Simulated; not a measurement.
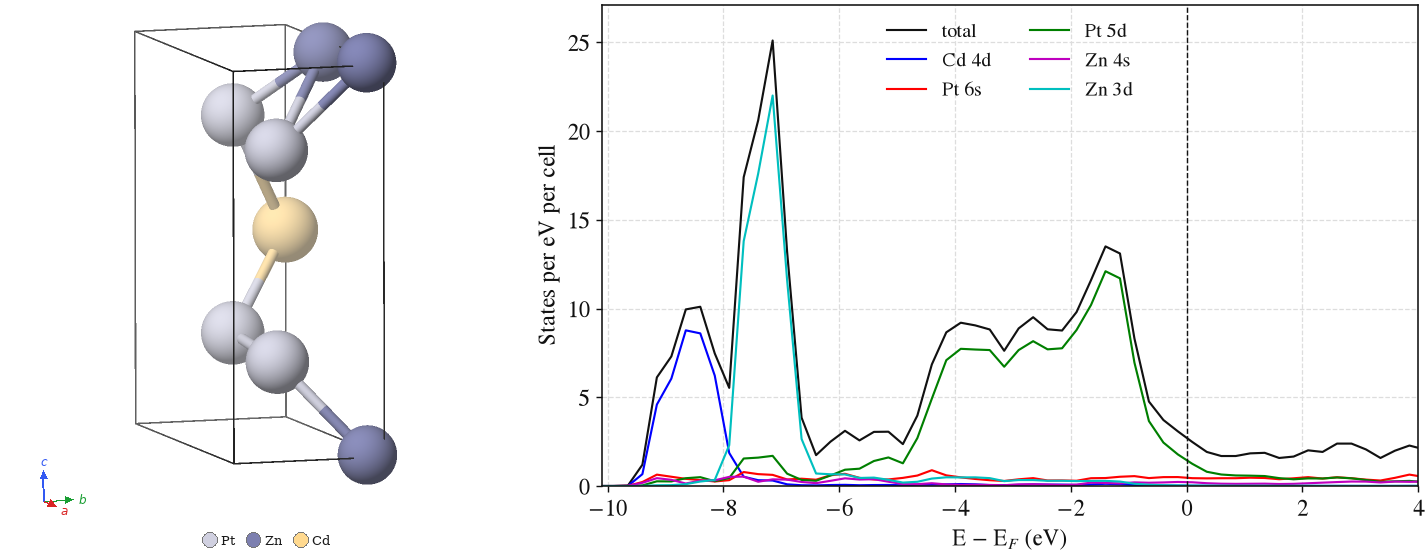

Density of states, beside the structure. Energies are counted from the Fermi level. The partial curves are projected on Löwdin-orthogonalised atomic shells; they sum to less than the total at higher energies, where shells without a projector contribute.

The material is Zn₂CdPt₄ (defect cell), 7 atoms in the cell; a = 5.71 Å, b = 2.85 Å, c = 7.14 Å, α = 89.81°, β = 90.39°, γ = 89.30°.

DFT with a composed functional (B88 exchange, LYP correlation), PAW plane waves, no spin polarisation, 3×6×3 k mesh, 420 eV cutoff.

### What is the density of states at the Fermi level?

It is a metal. The density of states at the Fermi level is about 2.8 per eV and cell (mean within 0.25 eV), or 0.4 per atom.

### Where is the tallest peak in the window, and which states make it?

The tallest peak in the window is at −7.2 eV; by projected weight it is Zn 3d (90 %).

The atoms aren't at rest in this cell (largest force 3.5 eV/Å), so the relaxed material can differ. Spin-orbit coupling is left out, which matters for Pt.

The run behind this (7 atoms in its input) needed 1.9 min on one thread (processor not recorded). The program was a development build.
